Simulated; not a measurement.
## TiN3H7S: geometry relaxation

The run: geometry relaxation of TiN3H7S. Method and program: RKS BLYP-D4/def2-SVP.

The input holds or restrains some coordinates. It belongs to a series of runs on one base structure; here: pulled along the bonds that form and break, towards end B.

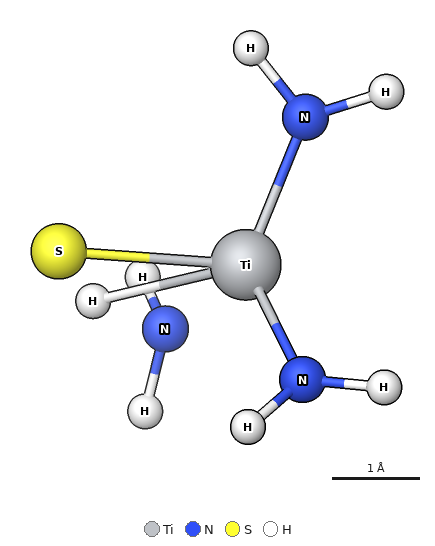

The structure as given in the input (ball-and-stick view, seen at a tilt). Sticks mark near contacts.

### Results in brief

- outcome: converged under the restraints of the input
- total energy: −38527.5177 eV
- mean-field energy: −38527.0007 eV
- largest force (length of the vector) at the end, held atoms and coordinates included: 0.558 eV/Å
- hardware: 4 threads of Arm Neoverse N1, 16 GiB of memory available, shared host
- wall time: 32 s (CPU time 2 min)
- peak memory: 0.21 GiB

### The input
```yaml
crystal:
  periodic: [false, false, false]
  atoms:
    - { symbol: Ti, position_ang: [-0.2619, 0.0966, 0.2494] }
    - { symbol: "N", position_ang: [1.7691, -0.758, -0.9761] }
    - { symbol: S, position_ang: [-0.7139, 0.8362, -1.7807] }
    - { symbol: H, position_ang: [0.8225, -0.0846, -1.643] }
    - { symbol: "N", position_ang: [-0.0443, 1.5801, 1.3232] }
    - { symbol: "N", position_ang: [-1.5649, -1.1462, 0.6558] }
    - { symbol: H, position_ang: [1.8503, -1.6565, -1.4422] }
    - { symbol: H, position_ang: [2.6317, -0.2486, -1.145] }
    - { symbol: H, position_ang: [-0.0479, 2.5153, 0.9054] }
    - { symbol: H, position_ang: [-0.2515, 1.684, 2.319] }
    - { symbol: H, position_ang: [-2.2605, -1.4205, -0.043] }
    - { symbol: H, position_ang: [-1.9287, -1.3977, 1.5773] }
basis:
  gaussian: { orbitals: def2-SVP }
hamiltonian:
  xc: blyp
  dispersion: d4
relax:
  f_tol: 0.15
  max_steps: 25
  restrain:
    - { distance: [3, 1], at: 1.02, k: 30.0 }
    - { distance: [0, 1], at: 3.61, k: 30.0 }
    - { distance: [3, 2], at: 2.66, k: 30.0 }
```

Run as:
```bash
dft run input.yaml --threads 4 --pin off --max-ram 5120MiB --backend cpu --events-out ev --progress --plain --runs-dir out
```

### The program's output
```
The last accepted step is kept in [file] (removed where the run ends without a failure and the disk answers)
Engine: dft, aarch64-unknown-linux-gnu
Functional definition: BLYP
  parameter beta = 0.0042
  parameter a = 0.04918
  parameter b = 0.132
  parameter c = 0.2533
  parameter d = 0.349
  exchange = b88_x(beta = beta)
  correlation = lyp_c(a = a, b = b, c = c, d = d)
1507 factors; their error is unknown
mean field evaluation 1: about -38500.8130 eV, gradient 1.1e2 eV
mean field evaluation 2: about -38164.9787 eV, gradient 3.9e2 eV
mean field evaluation 4: about -38330.3718 eV, gradient 3.1e2 eV
mean field evaluation 8: about -38526.7367 eV, gradient 2.3e-1 eV
mean field -38526.73679843 eV, -1415.8314629820 hartree, gradient 1.4e-5 eV, S^2 0.000000; 0 other end points of the search recorded, 0 dependent functions left out
the calculation of the forces begins
reference -38526.73726810 eV, -1415.8314802422 hartree; 33, 33 occupied and 93, 93 virtual orbitals, 1507 factors
relax step   1: F+E_penalty+E_count = -38527.35099944 eV  Δ(F+E_penalty+E_count) = +0.000e0 eV  max|allowed force component| = 2.910e0 eV/Å  E_restraint = 30.49385230 eV  max|allowed force component, restraints' pulls added| = 3.091e1 eV/Å  Δτ_max = 0.0000 Å  (50 SCF iters, accepted)
  distance H 3 - N 1 = 1.3395 Å
  distance Ti 0 - N 1 = 2.5213 Å
  distance H 3 - S 2 = 1.7965 Å
these checks for a lower state are left out or cut short: starts, cluster_reference, orbital_swaps, neighbouring_geometries, increment
1507 factors; their error is unknown
mean field evaluation 16: about -38526.4240 eV, gradient 2.4e-1 eV
mean field -38526.42412194 eV, -1415.8199723332 hartree, gradient 1.3e-5 eV, S^2 0.000000; 0 other end points of the search recorded, 0 dependent functions left out
[... from here on the field's lines of each further geometry are left out, up to the last ...]
relax step   2: F+E_penalty+E_count = -38527.01938522 eV  Δ(F+E_penalty+E_count) = +3.316e-1 eV  max|allowed force component| = 5.659e0 eV/Å  E_restraint = 13.46237498 eV  max|allowed force component, restraints' pulls added| = 1.966e1 eV/Å  Δτ_max = 0.1949 Å  (41 SCF iters, accepted)
relax step   3: F+E_penalty+E_count = -38526.78689006 eV  Δ(F+E_penalty+E_count) = +2.325e-1 eV  max|allowed force component| = 5.435e0 eV/Å  E_restraint = 4.00749218 eV  max|allowed force component, restraints' pulls added| = 9.572e0 eV/Å  Δτ_max = 0.1940 Å  (39 SCF iters, accepted)
relax step   4: F+E_penalty+E_count = -38526.79477668 eV  Δ(F+E_penalty+E_count) = -7.887e-3 eV  max|allowed force component| = 2.978e0 eV/Å  E_restraint = 0.61641377 eV  max|allowed force component, restraints' pulls added| = 3.480e0 eV/Å  Δτ_max = 0.1949 Å  (39 SCF iters, accepted)
relax step   5: F+E_penalty+E_count = -38527.19876041 eV  Δ(F+E_penalty+E_count) = -4.040e-1 eV  max|allowed force component| = 1.766e0 eV/Å  E_restraint = 0.03104431 eV  max|allowed force component, restraints' pulls added| = 8.037e-1 eV/Å  Δτ_max = 0.1947 Å  (40 SCF iters, accepted)
relax step   6: F+E_penalty+E_count = -38527.42585914 eV  Δ(F+E_penalty+E_count) = -2.271e-1 eV  max|allowed force component| = 9.188e-1 eV/Å  E_restraint = 0.01422186 eV  max|allowed force component, restraints' pulls added| = 3.448e-1 eV/Å  Δτ_max = 0.2000 Å  (40 SCF iters, accepted)
relax step   7: F+E_penalty+E_count = -38527.46794327 eV  Δ(F+E_penalty+E_count) = -4.208e-2 eV  max|allowed force component| = 6.189e-1 eV/Å  E_restraint = 0.00712219 eV  max|allowed force component, restraints' pulls added| = 1.449e-1 eV/Å  Δτ_max = 0.2000 Å  (40 SCF iters, accepted)
relax step   8: F+E_penalty+E_count = -38527.48604363 eV  Δ(F+E_penalty+E_count) = -1.810e-2 eV  max|allowed force component| = 5.041e-1 eV/Å  E_restraint = 0.01287716 eV  max|allowed force component, restraints' pulls added| = 7.733e-1 eV/Å  Δτ_max = 0.1735 Å  (33 SCF iters, accepted)
relax step   9: F+E_penalty+E_count = -38527.51049110 eV  Δ(F+E_penalty+E_count) = -2.445e-2 eV  max|allowed force component| = 5.191e-1 eV/Å  E_restraint = 0.01059528 eV  max|allowed force component, restraints' pulls added| = 2.883e-1 eV/Å  Δτ_max = 0.0983 Å  (33 SCF iters, accepted)
the calculation of the forces begins
reference -38527.00069199 eV, -1415.8411608917 hartree; 33, 33 occupied and 93, 93 virtual orbitals, 1507 factors
relax step  10: F+E_penalty+E_count = -38527.51716809 eV  Δ(F+E_penalty+E_count) = -6.677e-3 eV  max|allowed force component| = 4.361e-1 eV/Å  E_restraint = 0.00816028 eV  max|allowed force component, restraints' pulls added| = 1.217e-1 eV/Å  Δτ_max = 0.1132 Å  (41 SCF iters, accepted)
  distance H 3 - N 1 = 1.0287 Å
  distance Ti 0 - N 1 = 3.5896 Å
  distance H 3 - S 2 = 2.6673 Å
```

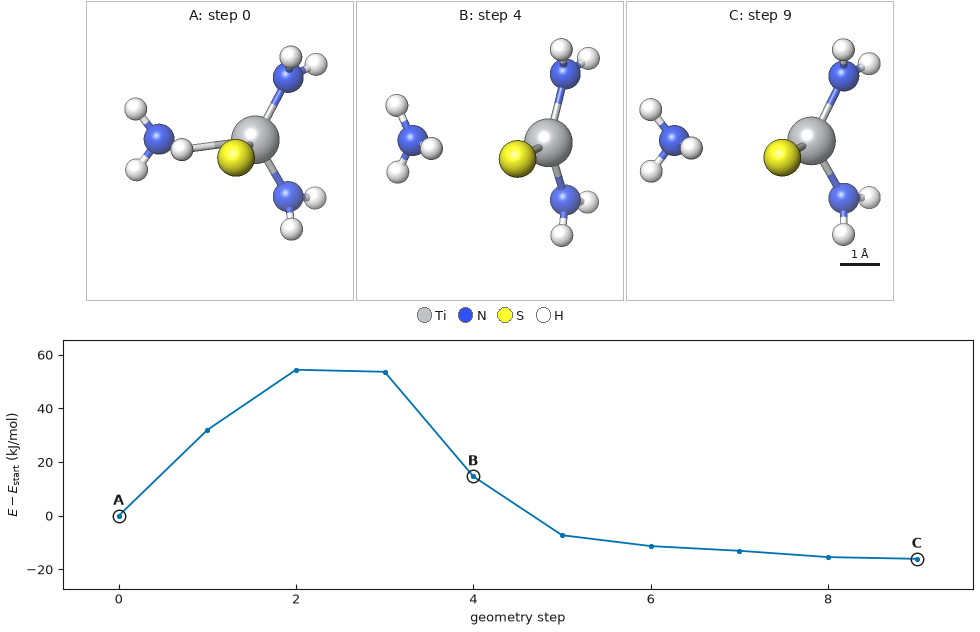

Frames of the restrained relaxation (ball-and-stick view, seen at a tilt) above the curves, on which the letters mark them (the first geometry is step 0 here and step 1 in the log).

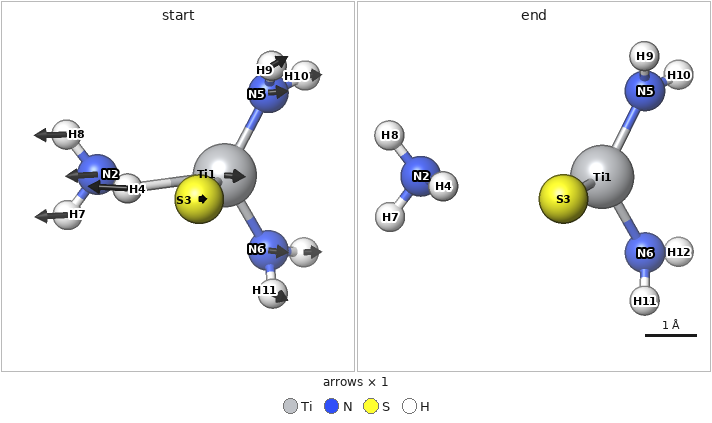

Before (left) and after (right) the restrained relaxation, at one scale (ball-and-stick view, seen at a tilt). The black arrows give the displacements, at true length. The atom that moves furthest after the best rigid fit is H4 (0.81 Å). Largest moves by element: H 0.81 Å, N 0.66 Å, Ti 0.44 Å, S 0.17 Å. Distances before and after: Ti1–H4 2.189 → 3.233 Å, N2–H4 1.340 → 1.029 Å, Ti1–S3 2.207 → 2.114 Å, Ti1–N5 1.844 → 1.900 Å. New bonds form: N2–H4 (1.34 → 1.03 Å). Bonds break: Ti1–H4 (2.19 → 3.23 Å). Among the angles that change: S3–Ti1–N6 106.5° → 112.5°, S3–Ti1–N5 106.9° → 112.6°, Ti1–N5–H9 119.8° → 124.1°. Over 9 geometry steps the energy falls by 16.0 kJ/mol. The largest force component goes from 2.9 to 0.44 eV/Å. (Atoms are counted from 1 in the order of the input.)

```
1507 factors; their error is unknown
mean field -38527.00018742 eV, -1415.8411423489 hartree, gradient 1.4e-5 eV, S^2 0.000000; 1 other end points of the search recorded, 0 dependent functions left out
the calculation of the forces begins
reference -38527.00069199 eV, -1415.8411608917 hartree; 33, 33 occupied and 93, 93 virtual orbitals, 1507 factors
Total energy: -38527.51767266 eV, -1415.8601595809 hartree
Atom 0 at    -0.648917     0.283403     0.362527 Å, force     0.408706    -0.146877    -0.351052 eV/Å
Atom 1 at     2.227704    -0.916316    -1.418285 Å, force    -0.280775     0.058005     0.436129 eV/Å
Atom 2 at    -0.822183     0.862777    -1.662714 Å, force    -0.070182     0.028310     0.060540 eV/Å
Atom 3 at     1.516903    -0.388277    -1.941986 Å, force    -0.080631     0.084801    -0.168368 eV/Å
Atom 4 at    -0.357790     1.759287     1.522741 Å, force     0.001235    -0.012161    -0.013991 eV/Å
Atom 5 at    -1.916851    -1.044097     0.849895 Å, force     0.003606     0.004564    -0.011170 eV/Å
Atom 6 at     2.322312    -1.826565    -1.889102 Å, force     0.012661     0.008270    -0.002684 eV/Å
Atom 7 at     3.119181    -0.419698    -1.552035 Å, force    -0.000106    -0.014369    -0.008436 eV/Å
Atom 8 at    -0.184507     2.719895     1.200903 Å, force    -0.009253    -0.019473     0.004297 eV/Å
Atom 9 at    -0.503868     1.777525     2.540879 Å, force    -0.006200    -0.014964     0.015558 eV/Å
Atom 10 at    -2.541480    -1.515438     0.183277 Å, force     0.015172     0.017027     0.017105 eV/Å
Atom 11 at    -2.210504    -1.292396     1.804001 Å, force     0.005767     0.006867     0.022071 eV/Å
Dipole moment:     0.287578    -0.306465     0.605604 e Å
```

### Trajectory as extended XYZ (Å, eV, eV/Å), 10 frames, from step=1 to step=10
```
12
Properties=species:S:1:pos:R:3:forces:R:3 step=1 energy=-38527.35100
Ti   -0.2619    0.0966    0.2494    1.3881  -0.1355  -2.9099
N     1.7691   -0.7580   -0.9761   -2.7707   1.5718  -0.1289
S    -0.7139    0.8362   -1.7807   -0.3018   0.0151   0.6845
H     0.8225   -0.0846   -1.6430    1.9853  -1.3106   0.9297
N    -0.0443    1.5801    1.3232    0.0028   0.6995   0.7382
N    -1.5649   -1.1462    0.6558   -0.6382  -0.5419   0.4208
H     1.8503   -1.6565   -1.4422   -0.0798  -0.5234  -0.1447
H     2.6317   -0.2486   -1.1450    0.3913   0.3508   0.0554
H    -0.0479    2.5153    0.9054    0.0619   0.1168  -0.1054
H    -0.2515    1.6840    2.3190    0.0337  -0.0508   0.3130
H    -2.2605   -1.4205   -0.0430   -0.0578  -0.0700  -0.1593
H    -1.9287   -1.3977    1.5773   -0.0147  -0.1220   0.3066
12
Properties=species:S:1:pos:R:3:forces:R:3 step=2 energy=-38527.01938
Ti   -0.4217    0.1729    0.3057    1.9827   0.0169  -5.0255
N     1.8672   -0.7911   -1.0731   -5.6591   2.9145   0.8691
S    -0.8409    0.9088   -1.7774    0.1565  -0.4638   1.5915
H     0.9859   -0.1856   -1.6097    2.3250  -1.4942   0.9539
N    -0.0447    1.5960    1.3384    0.0974   1.4847   1.3779
N    -1.5805   -1.1581    0.6638   -1.3571  -1.1914   0.7140
H     1.8652   -1.6839   -1.4621    0.4616  -2.1768  -1.0485
H     2.6660   -0.2412   -1.1576    2.2447   1.0083  -0.3744
H    -0.0476    2.5202    0.9061    0.1343   0.3306  -0.0926
H    -0.2514    1.6878    2.3270    0.0356   0.1460   0.6999
H    -2.2645   -1.4233   -0.0442   -0.1897  -0.2317  -0.2356
H    -1.9331   -1.4023    1.5832   -0.2320  -0.3432   0.5702
12
Properties=species:S:1:pos:R:3:forces:R:3 step=3 energy=-38526.78689
Ti   -0.5919    0.2612    0.3350    1.8107   0.2115  -5.4346
N     1.9460   -0.8141   -1.1702   -4.1500   1.9519   1.4977
S    -0.9475    0.9656   -1.7582    0.1650  -0.4910   1.6792
H     1.1489   -0.2823   -1.5906    0.3753  -0.1702  -0.1463
N    -0.0436    1.6215    1.3613    0.2736   1.4030   1.3892
N    -1.6046   -1.1780    0.6755   -1.2232  -1.3020   0.7273
H     1.8818   -1.7313   -1.4874    0.8109  -2.1925  -0.8497
H     2.7188   -0.2240   -1.1692    2.4006   0.6627  -0.2462
H    -0.0438    2.5318    0.9087    0.1971   0.5513  -0.0433
H    -0.2500    1.6954    2.3454    0.0764   0.3283   0.9716
H    -2.2724   -1.4327   -0.0467   -0.3364  -0.4011  -0.2779
H    -1.9417   -1.4131    1.5967   -0.4001  -0.5519   0.7328
12
Properties=species:S:1:pos:R:3:forces:R:3 step=4 energy=-38526.79478
Ti   -0.7590    0.3594    0.3146    1.3300  -0.0814  -2.9781
N     2.0240   -0.8390   -1.2571   -2.2514   0.9675   1.2580
S    -1.0155    0.9973   -1.7280   -0.0468  -0.1206   0.6305
H     1.2345   -0.3257   -1.6117   -0.6979   0.5284  -0.6347
N    -0.0492    1.6568    1.3920   -0.0059   0.5306   0.5463
N    -1.6420   -1.1995    0.6925   -0.5318  -0.4002   0.3319
H     1.9302   -1.7933   -1.5079    0.9496  -1.1746  -0.3455
H     2.7998   -0.2275   -1.1772    1.5419  -0.1041  -0.1183
H    -0.0297    2.5615    0.9241    0.2511   0.5657   0.1500
H    -0.2410    1.7161    2.3833    0.1622   0.3751   0.7646
H    -2.2914   -1.4636   -0.0461   -0.3449  -0.5197  -0.1181
H    -1.9607   -1.4425    1.6216   -0.3560  -0.5667   0.5136
12
Properties=species:S:1:pos:R:3:forces:R:3 step=5 energy=-38527.19876
Ti   -0.8785    0.4341    0.2775    0.9771  -0.4394  -0.5234
N     2.0492   -0.8417   -1.3089   -1.7656   0.8352   0.7124
S    -1.0103    1.0000   -1.7500   -0.1458   0.1239  -0.1731
H     1.3067   -0.3249   -1.7925    0.1274  -0.0272  -0.1986
N    -0.1476    1.7215    1.4347   -0.1845   0.7084  -0.0261
N    -1.7583   -1.1627    0.7329   -0.6814  -0.1894  -0.2853
H     2.0254   -1.8299   -1.5148    0.6466  -0.2626  -0.1499
H     2.8841   -0.2868   -1.1864    0.5836  -0.3638  -0.1672
H     0.0560    2.6480    1.0069    0.0602  -0.3355   0.4568
H    -0.1957    1.7785    2.4608    0.1540   0.1312  -0.0731
H    -2.3246   -1.6058   -0.0209    0.2566  -0.0289   0.5552
H    -2.0062   -1.5303    1.6608   -0.0281  -0.1517  -0.1277
12
Properties=species:S:1:pos:R:3:forces:R:3 step=6 energy=-38527.42586
Ti   -0.8609    0.4157    0.3106    0.6855  -0.2898  -0.4159
N     2.0858   -0.8728   -1.2635   -0.9188   0.3461   0.7701
S    -0.9664    0.9679   -1.7277   -0.0685   0.0313   0.0280
H     1.3485   -0.3540   -1.7555   -0.0529   0.0853  -0.2452
N    -0.2287    1.7835    1.4622   -0.1532   0.1261  -0.0428
N    -1.8553   -1.1371    0.7541   -0.1717   0.0725  -0.0759
H     2.1388   -1.8041   -1.6774    0.3255  -0.0937  -0.1712
H     2.9518   -0.3400   -1.3537    0.2770  -0.1705  -0.1843
H     0.0725    2.6872    1.0681   -0.0034  -0.0637   0.1659
H    -0.2417    1.8347    2.4886    0.0616   0.0392  -0.0009
H    -2.3458   -1.6652    0.0166    0.0239  -0.0117   0.1854
H    -2.0986   -1.5157    1.6777   -0.0052  -0.0713  -0.0132
12
Properties=species:S:1:pos:R:3:forces:R:3 step=7 energy=-38527.46794
Ti   -0.8374    0.4056    0.3023    0.6189  -0.2975  -0.3198
N     2.1100   -0.8993   -1.2799   -0.2890   0.0575   0.3507
S    -0.8963    0.9281   -1.7443   -0.1812   0.0999   0.0349
H     1.4187   -0.3830   -1.8423   -0.0281   0.0706  -0.1554
N    -0.3129    1.8072    1.4745   -0.0113   0.0416  -0.0202
N    -1.9188   -1.0836    0.7779   -0.0494   0.0111  -0.0347
H     2.2480   -1.8056   -1.7496   -0.0133   0.0186   0.0259
H     2.9993   -0.3885   -1.3693   -0.0140   0.0073  -0.0110
H    -0.0938    2.7563    1.1406    0.0370  -0.0666   0.0599
H    -0.1848    1.7751    2.4951   -0.0774   0.0300  -0.0073
H    -2.5089   -1.5814    0.0964    0.0724  -0.0194   0.0738
H    -2.0231   -1.5307    1.6987   -0.0647   0.0469   0.0031
12
Properties=species:S:1:pos:R:3:forces:R:3 step=8 energy=-38527.48604
Ti   -0.7853    0.3679    0.3226    0.5041  -0.2064  -0.2695
N     2.1488   -0.8903   -1.3018    0.2470  -0.1232   0.0261
S    -0.8757    0.9097   -1.7203   -0.0973   0.0317   0.0873
H     1.4448   -0.3780   -1.8482   -0.1863   0.1516  -0.1978
N    -0.3182    1.7958    1.4922   -0.0929  -0.1632   0.3689
N    -1.9234   -1.0822    0.7980    0.0247   0.0281   0.4161
H     2.2549   -1.7995   -1.7929   -0.1113   0.1857   0.2069
H     3.0450   -0.4005   -1.4979   -0.2887  -0.0757   0.1699
H    -0.0332    2.7230    1.1576    0.0059   0.0812   0.0239
H    -0.3495    1.8065    2.5311    0.0013   0.0092  -0.4279
H    -2.4554   -1.6244    0.1088   -0.0797  -0.0602  -0.0174
H    -2.1527   -1.4280    1.7508    0.0732   0.1411  -0.3866
12
Properties=species:S:1:pos:R:3:forces:R:3 step=9 energy=-38527.51049
Ti   -0.7309    0.3418    0.3106    0.5191  -0.2318  -0.2868
N     2.1846   -0.9062   -1.3611   -0.1424   0.0113   0.2693
S    -0.8420    0.8913   -1.7306   -0.1129   0.0459   0.0861
H     1.4862   -0.3872   -1.9099   -0.1255   0.1101  -0.1653
N    -0.3579    1.7656    1.5046    0.0144  -0.0024   0.1510
N    -1.9195   -1.0400    0.8300   -0.0092  -0.0486   0.1364
H     2.2932   -1.8152   -1.8384   -0.0175   0.0563   0.0764
H     3.0770   -0.4081   -1.5056   -0.0639  -0.0345   0.0506
H    -0.1112    2.7148    1.2034    0.0019   0.0803   0.0045
H    -0.4303    1.7531    2.5347   -0.0144  -0.0028  -0.1583
H    -2.4988   -1.5714    0.1713   -0.0718  -0.0489  -0.0307
H    -2.1504   -1.3383    1.7910    0.0221   0.0652  -0.1332
12
Properties=species:S:1:pos:R:3:forces:R:3 step=10 energy=-38527.51717
Ti   -0.6489    0.2834    0.3625    0.4087  -0.1469  -0.3511
N     2.2277   -0.9163   -1.4183   -0.2808   0.0580   0.4361
S    -0.8222    0.8628   -1.6627   -0.0702   0.0283   0.0605
H     1.5169   -0.3883   -1.9420   -0.0806   0.0848  -0.1684
N    -0.3578    1.7593    1.5227    0.0012  -0.0122  -0.0140
N    -1.9169   -1.0441    0.8499    0.0036   0.0046  -0.0112
H     2.3223   -1.8266   -1.8891    0.0127   0.0083  -0.0027
H     3.1192   -0.4197   -1.5520   -0.0001  -0.0144  -0.0084
H    -0.1845    2.7199    1.2009   -0.0093  -0.0195   0.0043
H    -0.5039    1.7775    2.5409   -0.0062  -0.0150   0.0156
H    -2.5415   -1.5154    0.1833    0.0152   0.0170   0.0171
H    -2.2105   -1.2924    1.8040    0.0058   0.0069   0.0221
```
